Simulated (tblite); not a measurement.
# C₃H₄F₂GeO₂ (charge +1): frequency calculation

- system: C₃H₄F₂GeO₂, charge +1, multiplicity 2
- method: GFN2-xTB harmonic vibrations, gas phase (tblite 0.8.0)

It belongs to a series of runs on one base structure; here: electron removed.

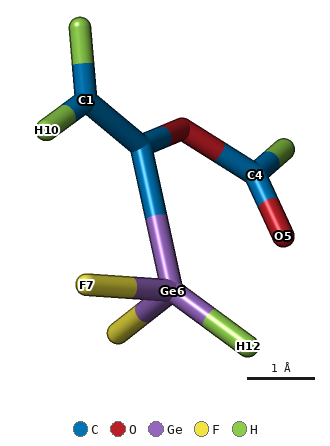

*The input geometry (stick view, seen at a tilt; atoms are numbered from 1 in the order of the input). Sticks mark near contacts.*

Bond lengths as drawn: C–C 1.30 Å, C–Ge 2.31 Å, C–H 1.08 to 1.10 Å, C–O 1.20 to 1.33 Å, F–Ge 1.72 to 1.74 Å and Ge–H 1.50 Å.

The input:
```
{"job": {"kind": "ir", "xc": "GFN2-xTB", "basis": "xTB"}, "charge": 1, "multiplicity": 2}
C     -0.140250     1.989059    -0.004727
C     -0.394835     0.716637     0.116851
O     -1.461081     0.032329     0.481513
C     -1.601952    -1.245808     0.129312
O     -0.751419    -1.856201    -0.456792
Ge     1.354897    -0.732549    -0.303691
F      2.462403     0.608320    -0.319197
F      1.384627    -1.221489     1.347498
H     -0.943199     2.725749    -0.062688
H      0.859291     2.396062    -0.104434
H     -2.568065    -1.651827     0.457373
H      1.800782    -1.760967    -1.307044
```

The first line tells a small driver script what to run in tblite; the rest is the geometry in Å.

Run on 1 CPU thread, shared host.

Command:
```bash
OMP_NUM_THREADS=1 python <driver script> task.json out
```

The program's output:
```
mode    cm-1     km/mol
  1      43.6      6.82
  2      88.3      7.15
  3     113.0      1.94
  4     139.8      8.21
  5     171.1     19.19
  6     178.0      1.15
  7     205.4     50.46
  8     279.0      8.44
  9     297.9     32.20
 10     376.6      2.09
 11     410.4     10.63
 12     429.6     23.33
 13     462.7     69.54
 14     491.9     82.51
 15     532.4     37.57
 16     554.3      9.87
 17     785.5     29.17
 18     843.8     63.17
 19     872.3     37.67
 20     911.3      0.22
 21     996.9     62.50
 22    1083.4    325.44
 23    1233.6     26.63
 24    1260.6     58.53
 25    1667.3    204.43
 26    1701.2    156.79
 27    1855.5      8.09
 28    2900.8     53.43
 29    2925.6    162.09
 30    3021.4    106.12
```

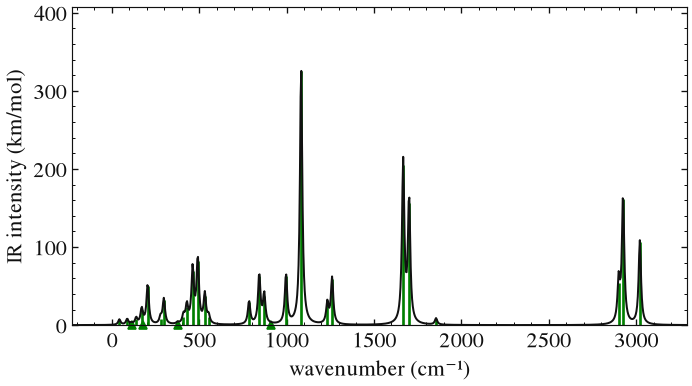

*Harmonic infrared spectrum, unscaled: sticks (degenerate modes added up, dark ones marked on the axis) with a Lorentzian envelope of 16 cm⁻¹ full width, scaled to the tallest stick.*

30 modes from 44 to 3021 cm⁻¹, none imaginary. The strongest line is at 1083 cm⁻¹ (325 km/mol).

Results in brief:

| quantity | value |
| --- | --- |
| outcome | converged |
| total energy | −748.7729 eV |
| zero-point energy | 38.3610 kcal/mol |
| peak memory | 0.18 GiB |

Timing: the GFN2-xTB harmonic vibrations run behind this (12 atoms in its input) took 0.28 s (wall time) on one thread of Arm Neoverse V2. The machine was shared, so the time is rough.
